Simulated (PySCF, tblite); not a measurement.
**C₈H₁₉B: geometry, infrared bands and NMR shifts**

Aim: predict the infrared bands and NMR shifts of C₈H₁₉B (`CB(C)CCC(C)(C)C`).

Computed with tblite 0.8.0 and PySCF 2.14.0, with density-fitted response routines of our own, on a single molecule in the gas phase. Atoms are numbered from 0 throughout.

### 1 The molecule as given

28 atoms, charge 0, multiplicity 1; geometry from: force field or distance geometry start.

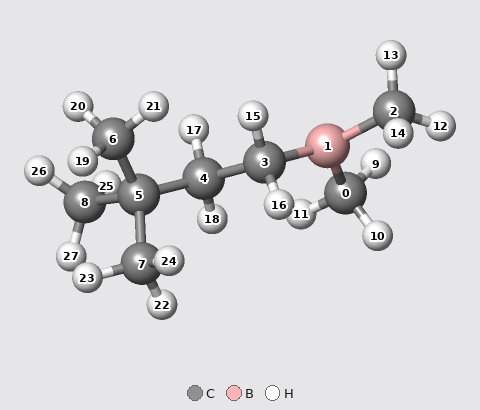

As it starts; carbon grey, boron pink, hydrogen white, atoms numbered.

### 2 Optimising the geometry with GFN2-xTB

The job: settings as JSON, then the geometry in Å.

```
{"job": {"kind": "relax", "xc": "GFN2-xTB", "basis": "xTB"}, "charge": 0, "multiplicity": 1}
C      2.716200    -1.119500    -0.905500
B      2.193100     0.341500    -0.552200
C      3.377100     1.351600    -0.121100
C      0.756400     0.592700     0.115300
C     -0.247500    -0.230000    -0.641700
C     -1.664800    -0.130900    -0.180700
C     -2.242600     1.267100    -0.219800
C     -1.882300    -0.791600     1.170300
C     -2.469900    -0.937500    -1.188400
H      3.499300    -1.048000    -1.670400
H      3.166500    -1.538500     0.016400
H      1.939700    -1.797900    -1.264700
H      4.349400     0.850800    -0.165200
H      3.419300     2.240200    -0.760600
H      3.197700     1.606800     0.943900
H      0.498500     1.654300    -0.011500
H      0.810100     0.339100     1.189500
H     -0.219500     0.191800    -1.694800
H      0.004700    -1.299400    -0.726400
H     -3.047100     1.384300     0.568300
H     -2.726500     1.393000    -1.208000
H     -1.503700     2.061400    -0.086200
H     -1.436700    -1.806000     1.216100
H     -2.993800    -0.933900     1.267700
H     -1.566900    -0.149900     2.016300
H     -1.819200    -1.229900    -2.040500
H     -3.323500    -0.361500    -1.580000
H     -2.805200    -1.872700    -0.714100
```

Command:

```
> OMP_NUM_THREADS=1 python probes_run.py task.json out
```

This one command runs all jobs of the session in turn.

What it wrote:

```text
step      E/eV     max force
  0    -762.22529    2.202
  1    -762.49641    1.613
  2    -762.65055    0.756
  3    -762.71579    0.536
  4    -762.78138    0.497
  5    -762.81818    0.459
  6    -762.86811    0.499
  7    -762.90669    0.382
  8    -762.93479    0.357
  9    -762.95157    0.268
 10    -762.96456    0.279
 11    -762.97561    0.324
 12    -762.98511    0.269
 13    -762.99336    0.177
 14    -763.00162    0.179
 15    -763.01045    0.178
 16    -763.01892    0.223
 17    -763.02609    0.172
 18    -763.03242    0.134
 19    -763.03908    0.188
 20    -763.04669    0.252
 21    -763.05478    0.239
 22    -763.06272    0.220
 23    -763.07087    0.167
 24    -763.07929    0.203
 25    -763.08640    0.233
 26    -763.09162    0.181
 27    -763.09674    0.156
 28    -763.10415    0.229
 29    -763.11489    0.336
 30    -763.12734    0.336
 31    -763.13842    0.214
 32    -763.14666    0.202
 33    -763.15312    0.189
 34    -763.15939    0.251
 35    -763.16106    0.260
 36    -763.16975    0.168
 37    -763.17510    0.181
 38    -763.18419    0.166
 39    -763.19065    0.199
 40    -763.19686    0.174
 41    -763.20058    0.153
 42    -763.20371    0.114
 43    -763.20613    0.129
 44    -763.20820    0.165
 45    -763.21060    0.108
 46    -763.21401    0.116
 47    -763.21638    0.115
 48    -763.21983    0.097
 49    -763.22196    0.083
 50    -763.22365    0.083
 51    -763.22523    0.082
 52    -763.22717    0.071
 53    -763.22882    0.174
 54    -763.23016    0.089
 55    -763.23131    0.063
 56    -763.23234    0.066
 57    -763.23321    0.068
 58    -763.23439    0.063
 59    -763.23548    0.065
 60    -763.23684    0.075
 61    -763.23847    0.080
 62    -763.24019    0.086
 63    -763.24149    0.068
 64    -763.24232    0.054
 65    -763.24288    0.050
 66    -763.24337    0.051
 67    -763.24398    0.056
 68    -763.24461    0.050
 69    -763.24514    0.044
 70    -763.24555    0.039
 71    -763.24587    0.047
 72    -763.24612    0.039
 73    -763.24632    0.034
 74    -763.24647    0.022
 75    -763.24662    0.022
 76    -763.24678    0.036
 77    -763.24695    0.034
 78    -763.24709    0.024
 79    -763.24720    0.016
 80    -763.24728    0.020
 81    -763.24736    0.024
 82    -763.24745    0.022
 83    -763.24756    0.024
 84    -763.24768    0.023
 85    -763.24782    0.033
 86    -763.24797    0.031
 87    -763.24811    0.030
 88    -763.24826    0.032
 89    -763.24847    0.035
 90    -763.24877    0.055
 91    -763.24915    0.054
 92    -763.24952    0.040
 93    -763.24981    0.035
 94    -763.25006    0.034
 95    -763.25034    0.045
 96    -763.25066    0.038
 97    -763.25095    0.037
 98    -763.25118    0.042
 99    -763.25139    0.039
100    -763.25165    0.039
101    -763.25196    0.040
102    -763.25229    0.042
103    -763.25263    0.051
104    -763.25306    0.056
105    -763.25361    0.062
106    -763.25403    0.067
107    -763.25443    0.054
108    -763.25470    0.030
109    -763.25489    0.025
110    -763.25503    0.026
111    -763.25527    0.028
112    -763.25548    0.027
113    -763.25569    0.030
114    -763.25593    0.033
115    -763.25623    0.038
116    -763.25656    0.037
117    -763.25683    0.031
118    -763.25701    0.029
119    -763.25713    0.030
120    -763.25724    0.024
121    -763.25737    0.021
122    -763.25750    0.018
123    -763.25757    0.015
124    -763.25762    0.014
125    -763.25768    0.014
126    -763.25779    0.019
127    -763.25792    0.025
128    -763.25809    0.030
129    -763.25834    0.039
130    -763.25868    0.047
131    -763.25911    0.039
132    -763.25951    0.056
133    -763.25985    0.049
134    -763.26029    0.044
135    -763.26086    0.042
136    -763.26122    0.031
137    -763.26161    0.032
138    -763.26187    0.032
139    -763.26211    0.024
140    -763.26236    0.031
141    -763.26255    0.032
142    -763.26278    0.035
143    -763.26304    0.039
144    -763.26339    0.040
145    -763.26385    0.049
146    -763.26428    0.050
147    -763.26448    0.058
148    -763.26479    0.038
149    -763.26496    0.033
150    -763.26536    0.031
151    -763.26560    0.037
152    -763.26597    0.032
153    -763.26618    0.032
154    -763.26638    0.033
155    -763.26663    0.034
156    -763.26697    0.033
157    -763.26729    0.037
158    -763.26757    0.039
159    -763.26772    0.090
160    -763.26815    0.043
161    -763.26862    0.031
162    -763.26938    0.032
163    -763.26964    0.030
164    -763.26987    0.033
165    -763.27022    0.032
166    -763.27057    0.040
167    -763.27081    0.036
168    -763.27098    0.028
169    -763.27111    0.026
170    -763.27125    0.024
171    -763.27138    0.026
172    -763.27148    0.021
173    -763.27157    0.020
174    -763.27166    0.016
175    -763.27176    0.019
176    -763.27186    0.021
177    -763.27195    0.020
178    -763.27204    0.019
179    -763.27215    0.020
180    -763.27226    0.024
181    -763.27235    0.023
182    -763.27240    0.015
183    -763.27244    0.011
184    -763.27247    0.009
```

The steps of the relaxation: (not every step is listed)

```
step  energy from step 0 (eV)  largest force (eV/Å)
   0                   0.0000                2.2017
   1                  -0.2711                1.6125
   2                  -0.4253                0.7558
   3                  -0.4905                0.5364
   4                  -0.5561                0.4974
   5                  -0.5929                0.4592
   6                  -0.6428                0.4985
   7                  -0.6814                0.3822
   8                  -0.7095                0.3572
  25                  -0.8611                0.2333
  42                  -0.9784                0.1137
  59                  -1.0102                0.0647
  76                  -1.0215                0.0363
  93                  -1.0245                0.0347
 110                  -1.0297                0.0261
 127                  -1.0326                0.0249
 144                  -1.0381                0.0395
 161                  -1.0433                0.0311
 178                  -1.0467                0.0194
 179                  -1.0469                0.0198
 180                  -1.0470                0.0237
 181                  -1.0471                0.0229
 182                  -1.0471                0.0146
 183                  -1.0471                0.0114
 184                  -1.0472                0.0091
```

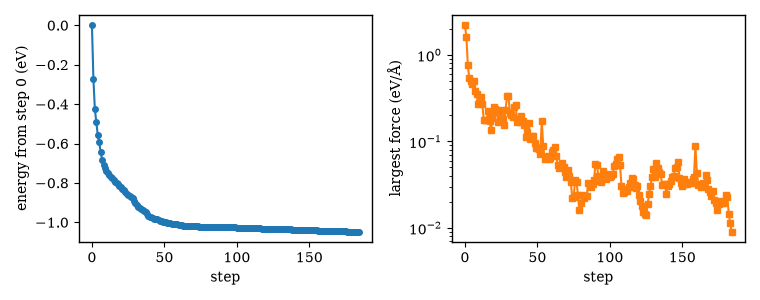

Energy and force, step by step.

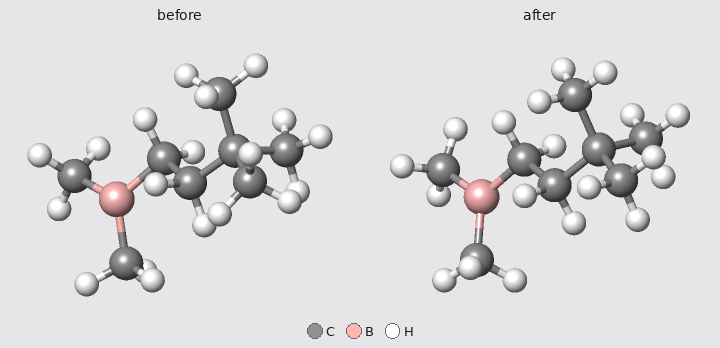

Before and after, at one scale.

Close pairs (by a distance rule), those that changed most:

```
  bond  before (Å)  after (Å)  change (Å)
 C4–C5       1.494      1.541      +0.047
C6–H19       1.132      1.088      -0.044
C4–H17       1.135      1.093      -0.042
C7–H23       1.125      1.088      -0.037
 B1–C2       1.615      1.579      -0.036
 C3–C4       1.503      1.531      +0.028
C8–H25       1.111      1.088      -0.023
C2–H14       1.110      1.088      -0.022
```

The next job starts from the end point, and lists it.

### 3 Vibrational analysis with GFN2-xTB

The job: settings as JSON, then the geometry in Å.

```
{"job": {"kind": "ir", "xc": "GFN2-xTB", "basis": "xTB"}, "charge": 0, "multiplicity": 1}
C      2.753231    -0.974659    -1.185114
B      2.298140     0.274486    -0.337836
C      3.374793     1.316487     0.159995
C      0.779036     0.517240     0.031338
C     -0.255150    -0.385359    -0.646293
C     -1.716548    -0.195333    -0.195525
C     -2.171543     1.252757    -0.391570
C     -1.891961    -0.591645     1.272433
C     -2.598136    -1.108027    -1.056349
H      3.816153    -0.989262    -1.414375
H      2.523274    -1.895522    -0.649477
H      2.208247    -1.038217    -2.125642
H      4.276212     0.835192     0.534602
H      3.693629     1.926163    -0.686187
H      3.014821     1.999761     0.925719
H      0.527645     1.562306    -0.166801
H      0.693251     0.406114     1.116737
H     -0.208529    -0.212953    -1.724611
H      0.016031    -1.429034    -0.472214
H     -3.239694     1.338161    -0.202740
H     -1.977350     1.579475    -1.411026
H     -1.655829     1.922454     0.291629
H     -1.569974    -1.618592     1.432608
H     -2.938396    -0.511951     1.559708
H     -1.314871     0.056089     1.927500
H     -2.529278    -0.830386    -2.106164
H     -3.639830    -1.032051    -0.751422
H     -2.288274    -2.146336    -0.957073
```

What it wrote:

```text
mode    cm-1     km/mol
  1      22.4      0.02
  2      52.3      0.17
  3      76.5      0.26
  4      82.9      0.23
  5     106.2      4.47
  6     113.3      0.12
  7     196.6      0.09
  8     211.1      0.16
  9     238.1      0.09
 10     246.4      0.03
 11     265.7      0.15
 12     309.7      0.03
 13     329.5      0.04
 14     352.7      0.41
 15     363.6      0.60
 16     421.3      0.07
 17     450.5      1.51
 18     483.9      0.95
 19     644.6      5.70
 20     698.3      0.96
 21     724.1      0.08
 22     794.1      0.21
 23     845.6     74.98
 24     867.0      0.69
 25     876.3      8.47
 26     929.5     94.25
 27     949.9      8.16
 28     962.1      1.08
 29     963.8      0.94
 30     966.7      0.77
 31    1034.8      2.91
 32    1036.5      3.24
 33    1086.1     22.22
 34    1114.4      1.17
 35    1128.8    107.61
 36    1181.3    193.63
 37    1218.5      0.55
 38    1245.0     22.74
 39    1266.4     66.05
 40    1286.1     20.53
 41    1315.9      6.64
 42    1364.3     10.27
 43    1384.2     41.32
 44    1389.6     12.96
 45    1406.8      4.78
 46    1409.1      3.43
 47    1429.5      3.19
 48    1458.9      6.82
 49    1487.2      1.90
 50    1488.8      1.19
 51    1491.9      0.79
 52    1494.8      0.10
 53    1496.8      0.36
 54    1499.0      0.70
 55    1499.9      0.37
 56    1504.2      0.06
 57    1512.9      1.93
 58    1514.5      1.40
 59    1518.9      4.49
 60    2941.1     10.98
 61    2960.2     63.26
 62    2969.9      6.51
 63    2977.0     53.36
 64    2996.6     13.85
 65    3002.4     46.34
 66    3020.1     18.01
 67    3021.5      6.30
 68    3021.8      6.67
 69    3022.8     14.11
 70    3024.3     42.71
 71    3028.6     41.69
 72    3029.7    101.47
 73    3031.1     74.76
 74    3033.9     31.08
 75    3035.2     73.09
 76    3036.1     52.08
 77    3039.6     29.52
 78    3044.4     61.17
```

Hardware: 1 thread of Arm Neoverse N1, shared host.

Which atoms move in the most intense modes:

```
cm⁻¹  km/mol                                   atoms
 846    75.0             H18 12 %, H17 12 %, B1 11 %
 930    94.2                                 B1 17 %
1129   107.6                                 B1 44 %
1181   193.6                                 B1 60 %
1266    66.0                       C5 36 %, H15 16 %
3030   101.5  H23 26 %, H25 24 %, H19 16 %, H24 12 %
3031    74.8  H20 28 %, H27 27 %, H19 13 %, H21 10 %
3035    73.1            H26 28 %, H25 26 %, H27 22 %
```

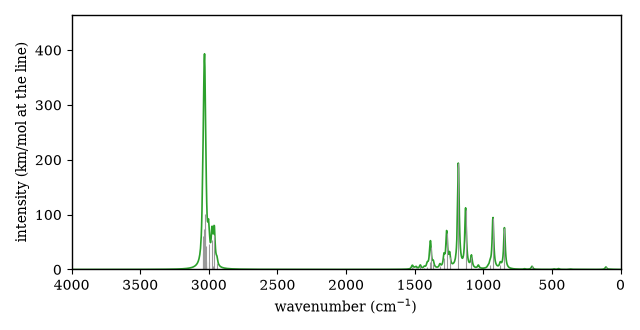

The infrared spectrum from these modes, unscaled. Lines are broadened to a width of 14 cm⁻¹ (Lorentzian).

### 4 NMR shieldings: PBE0/pcSseg-1

The job, as its differences from that of step 3:

```diff
@@ -1,2 +1,2 @@
-{"job": {"kind": "ir", "xc": "GFN2-xTB", "basis": "xTB"}, "charge": 0, "multiplicity": 1}
+{"job": {"kind": "nmr", "xc": "PBE0", "basis": "pcSseg-1"}, "charge": 0, "multiplicity": 1}
 C      2.753231    -0.974659    -1.185114
```

Level: GIAO PBE0/pcSseg-1 NMR shielding, non-relativistic, gas phase.

What it wrote:

```text
coarse grid: 21560 points
cycle   1  E = -340.5247536634  dE =  5.879e-01  |g| = 6.318e-01  |ddm| = 4.357e+00
cycle   2  E = -340.5071494036  dE =  1.760e-02  |g| = 6.898e-01  |ddm| = 1.226e+00
cycle   3  E = -340.6338373100  dE = -1.267e-01  |g| = 3.894e-02  |ddm| = 6.797e-01
cycle   4  E = -340.6340362050  dE = -1.989e-04  |g| = 2.675e-02  |ddm| = 6.860e-02
cycle   5  E = -340.6342086748  dE = -1.725e-04  |g| = 3.074e-03  |ddm| = 2.712e-02
cycle   6  E = -340.6342108694  dE = -2.195e-06  |g| = 5.609e-04  |ddm| = 3.534e-03
final grid: 202944 points
cycle   7  E = -340.6883829949  dE = -1.064e-04  |g| = 1.189e-02  |ddm| = 5.757e-02
cycle   8  E = -340.6883729938  dE =  1.000e-05  |g| = 1.343e-02  |ddm| = 2.355e-02
cycle   9  E = -340.6884200723  dE = -4.708e-05  |g| = 8.543e-04  |ddm| = 1.295e-02
cycle  10  E = -340.6884202231  dE = -1.508e-07  |g| = 3.364e-04  |ddm| = 1.287e-03
cycle  11  E = -340.6884202504  dE = -2.734e-08  |g| = 3.596e-05  |ddm| = 2.978e-04
cycle  12  E = -340.6884202507  dE = -2.867e-10  |g| = 7.134e-06  |ddm| = 4.806e-05
converged SCF energy = -340.6884202507

GIAO shielding tensors (ppm)
atom      isotropic    diamagn.    paramagn.     s11        s22        s33       span
  0 C      174.007     253.779     -79.772    154.847    182.251    184.923     30.076
  1 B        9.030     187.582    -178.552    -47.969    -43.116    118.175    166.143
  2 C      170.188     252.582     -82.394    151.776    171.350    187.439     35.663
  3 C      158.194     253.675     -95.481    137.407    163.284    173.891     36.484
  4 C      143.752     252.108    -108.356    129.132    130.422    171.702     42.570
  5 C      154.378     243.385     -89.007    149.524    153.687    159.922     10.398
  6 C      158.473     248.941     -90.469    141.111    148.891    185.417     44.306
  7 C      158.765     249.051     -90.286    138.731    150.282    187.281     48.550
  8 C      151.551     247.573     -96.022    130.520    137.148    186.986     56.467
  9 H       30.698      29.203       1.496     26.640     29.377     36.078      9.438
 10 H       30.937      32.438      -1.502     25.950     31.211     35.648      9.698
 11 H       30.802      32.546      -1.744     25.615     31.753     35.040      9.425
 12 H       30.696      28.865       1.832     26.830     29.320     35.938      9.108
 13 H       30.996      28.857       2.139     27.644     29.008     36.335      8.691
 14 H       30.726      31.983      -1.257     26.502     30.906     34.770      8.268
 15 H       30.219      35.246      -5.027     24.391     31.437     34.829     10.438
 16 H       30.576      34.987      -4.411     25.028     32.106     34.594      9.566
 17 H       30.527      36.863      -6.336     25.659     31.369     34.552      8.894
 18 H       30.334      37.322      -6.987     25.005     30.585     35.414     10.409
 19 H       30.876      31.993      -1.117     27.072     28.506     37.051      9.980
 20 H       31.096      32.516      -1.420     27.502     28.406     37.379      9.877
 21 H       30.442      32.618      -2.176     25.845     29.642     35.841      9.996
 22 H       31.130      32.676      -1.546     27.480     28.397     37.512     10.032
 23 H       30.882      32.253      -1.370     27.193     28.353     37.101      9.908
 24 H       30.411      32.808      -2.398     25.743     29.837     35.652      9.910
 25 H       30.734      31.335      -0.601     27.276     28.200     36.727      9.451
 26 H       30.725      31.114      -0.389     26.821     28.092     37.261     10.440
 27 H       30.692      31.303      -0.611     27.012     28.389     36.676      9.664
```

Wall time 1.8 min (1 thread of Arm Neoverse N1, shared host); peak memory 1.2 GiB.

Shifts follow as δ = σ(reference) − σ, with reference shieldings (ppm) from runs at the same level and on the same kind of geometry: 1H TMS 31.72, 13C TMS 186.9, 11B BF3·OEt2 100.1. The references are single molecules in the gas phase. Atoms listed in one row are averaged.

```
                             atoms                              environment  σ (ppm)  δ (ppm)  δ scaled to CDCl3
                                C4                                  sp3 CH2    143.8     43.2               40.2
                                C5                    quaternary sp3 carbon    154.4     32.5               29.9
                        C6, C7, C8                            methyl carbon    156.3     30.7               28.0
                                C3                      sp3 CH2 bonded to B    158.2     28.7               26.1
                            C0, C2                methyl carbon bonded to B    172.1     14.8               12.6
                          H15, H16       hydrogen on an sp3 CH2 bonded to B    30.40     1.32               1.35
                          H17, H18                   hydrogen on an sp3 CH2    30.43     1.29               1.32
H19, H20, H21, H22, H23 and 4 more              hydrogen on a methyl carbon    30.78     0.94               0.99
       H9, H10, H11, H12, H13, H14  hydrogen on a methyl carbon bonded to B    30.81     0.91               0.96
                                B1                      boron bonded to 3 C      9.0     91.0                  –
```

The scaled column applies a straight-line fit of computed shieldings to shifts measured in CDCl3 (root-mean-square error 0.16 ppm for H, 1.9 ppm for C).

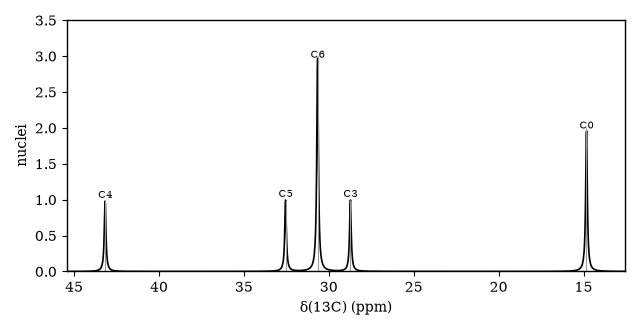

13C lines at the computed shifts, without couplings. Lines are broadened to a width of 0.11 ppm (Lorentzian).

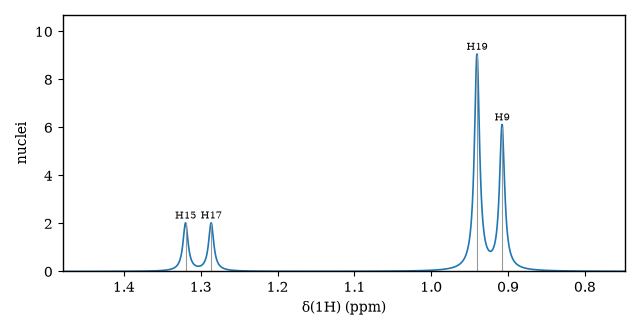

1H lines at the computed shifts, without couplings. Lines are broadened to a width of 0.01 ppm (Lorentzian).

The run also stored atomic charges by several schemes (e):

```
     atoms  Mulliken    IAO  Hirshfeld  ESP fit
    C0, C2     -0.52  -0.58      -0.20    -0.78
        B1      0.47   0.35       0.22     0.79
        C3     -0.44  -0.40      -0.14    -0.35
        C4     -0.13  -0.24      -0.07    -0.21
        C5     -0.61   0.06       0.03     0.76
C6, C7, C8     -0.15  -0.42      -0.12    -0.56
```

IAO charges:

C0 -0.58; B1 0.35; C2 -0.58; C3 -0.40; C4 -0.24; C5 0.06; C6 -0.42; C7 -0.42; C8 -0.41; H9 0.14; H10 0.16; H11 0.16; H12 0.15; H13 0.16; H14 0.14; H15 0.14; H16 0.15; H17 0.12; H18 0.12; H19 0.13; H20 0.13; H21 0.13; H22 0.13; H23 0.13; H24 0.13; H25 0.13; H26 0.13; H27 0.13

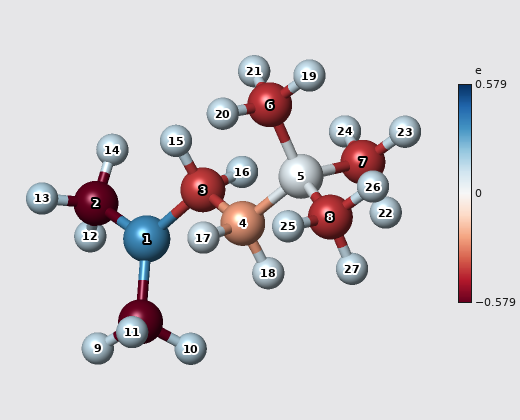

IAO charges, as colours on the atoms.

Mayer bond orders: C0–B1 1.05, B1–C2 1.06, B1–C3 1.00, C3–C4 1.05, C4–C5 0.99, C5–C6 1.01, C5–C7 1.01, C5–C8 1.03.

### 5 Summary of results

```
                                                               quantity                             value
                              strongest single infrared mode (GFN2-xTB)             1181 cm⁻¹, 194 km/mol
                                           zero-point energy (GFN2-xTB)                    158.7 kcal/mol
13C shifts against TMS (PBE0/pcSseg-1, means over atoms taken as alike)  43.2, 32.5, 30.7, 28.7, 14.8 ppm
 1H shifts against TMS (PBE0/pcSseg-1, means over atoms taken as alike)        1.32, 1.29, 0.94, 0.91 ppm
                            11B shifts against BF3·OEt2 (PBE0/pcSseg-1)                          91.0 ppm
```

**Reading.** Over 184 steps the energy fell by 1.047 eV; of the close pairs, C4–C5 changed most, 1.494 to 1.541 Å. All 78 modes are real, so the xTB geometry is a minimum. The strongest single mode, at 1181 cm⁻¹, moves mainly B1. GFN2-xTB is a fitted tight-binding method: band positions and strengths are rough. Its intensities can rank the bands wrongly. At PBE0/pcSseg-1: The largest span, 166 ppm, is at B1, where the paramagnetic term is -179 ppm.
